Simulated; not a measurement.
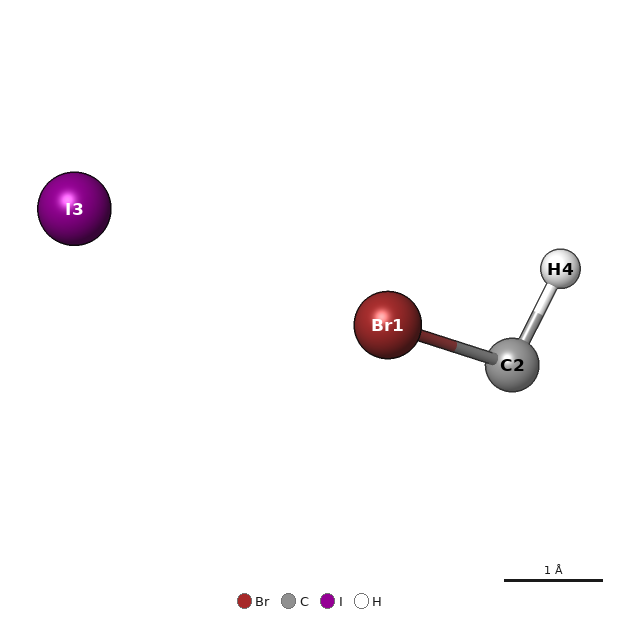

The species has charge −1 and is a spin singlet. The computed structure is the end point of a PBE0-D4/def2-TZVPD optimisation. No frequency run is at hand to confirm it as a minimum.

Which atoms are bonded, and how long are the bonds?

```csv
bond,length (Å)
Br1–C2,1.836
C2–H4,1.112
```

The PBE0-D4/def2-TZVPD run behind this (4 atoms in its input) took 36 s of wall time on 2 threads of Arm Neoverse V1. The host was shared, so the time is rough. The program was a development build.
